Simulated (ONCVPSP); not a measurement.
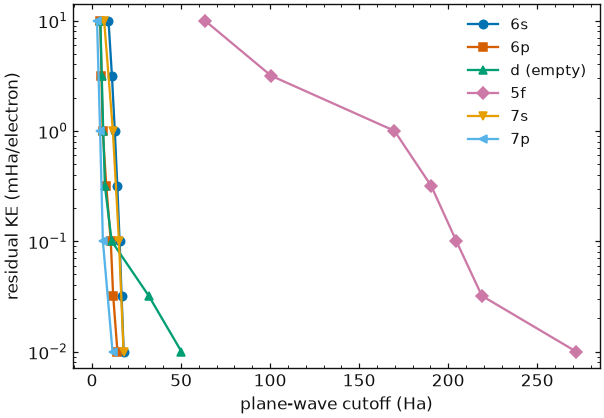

Residual kinetic energy of the pseudo-waves (the first of each channel, and further valence shells) beyond the plane-wave cutoff, as the generator prints it.

Input of ONCVPSP 4.0.1:

```
# ATOM AND REFERENCE CONFIGURATION
# atsym  z   nc   nv     iexc    psfile
  Es 99.00   13    5  -116133      upf
#
#   n    l    f
    1    0    2.00
    2    0    2.00
    2    1    6.00
    3    0    2.00
    3    1    6.00
    3    2   10.00
    4    0    2.00
    4    1    6.00
    4    2   10.00
    4    3   14.00
    5    0    2.00
    5    1    6.00
    5    2   10.00
    5    3   11.00
    6    0    2.00
    6    1    6.00
    7    0    1.75
    7    1    0.25
#
# PSEUDOPOTENTIAL AND OPTIMIZATION
# lmax
    3
#
#   l,   rc,      ep,       ncon, nbas, qcut
    0    2.30    0.00    4    9    6.70
    1    2.20    0.00    3    7    5.20
    2    2.05    0.43    4    8    4.30
    3    1.00    0.00    4    7   11.20
#
# LOCAL POTENTIAL
# lloc, lpopt,  rc(5),   dvloc0
    4    5    0.70    0.00
#
# VANDERBILT-KLEINMAN-BYLANDER PROJECTORs
# l, nproj, debl
    0    2    0.80
    1    2    3.60
    2    3    2.60
    3    1    1.60
#
# MODEL CORE CHARGE
# icmod, fcfact, rcfact
    0    0.00    0.00
#
# LOG DERIVATIVE ANALYSIS
# epsh1, epsh2, depsh
   -4.00    5.00    0.02
#
# OUTPUT GRID
# rlmax, drl
    6.00    0.01
#
# TEST CONFIGURATIONS
# ncnf
    4
# nvcnf
#   n    l    f
    5
    5    3   11.00
    6    0    2.00
    6    1    6.00
    7    0    2.00
    7    1    0.00
#
    5
    5    3   11.00
    6    0    2.00
    6    1    6.00
    7    0    1.00
    7    1    0.00
#
    5
    5    3   11.00
    6    0    2.00
    6    1    6.00
    7    0    0.00
    7    1    0.00
#
    5
    5    3   12.00
    6    0    2.00
    6    1    6.00
    7    0    0.00
    7    1    0.00
#
```

Run as:
```bash
oncvpsp.x < Es.dat > Es.out
```

Functional and relativity: PBEsol, scalar-relativistic.

In the d channel the program set the typed energies aside and used 0.050, 2.650, 5.250 Ha.

At which cutoff does each wave reach 1 mHa per electron?

5f: 170 Ha; 6s: 13 Ha; 7s: 12 Ha; d (empty): 6.3 Ha; 6p: 6.0 Ha; 7p: 4.5 Ha.

Which wave is the hardest at 1 mHa per electron, and which settings govern it?

5f, with rc = 1.00 bohr and qcut = 11.2 1/bohr. The optimisation minimises, but can't always remove, the kinetic energy above qcut²/2 = 62.7 Ha, and a larger rc would as a rule soften the wave at some cost in transferability.

Which cutoffs does the potential need for its occupied states?

170 Ha for 1 mHa and 205 Ha for 0.1 mHa per electron. The first is set by 5f.

The potential isn't sound: its ghost test gives GHOST(-) flagged for s at -943.8 eV, s at -27.6 eV, p at -534.4 eV, d at -89.2 eV; GHOST(+) flagged for p at 104.6 eV.

Time and hardware: the ONCVPSP run behind this needed 8.3 s of wall time on one thread (processor not recorded).
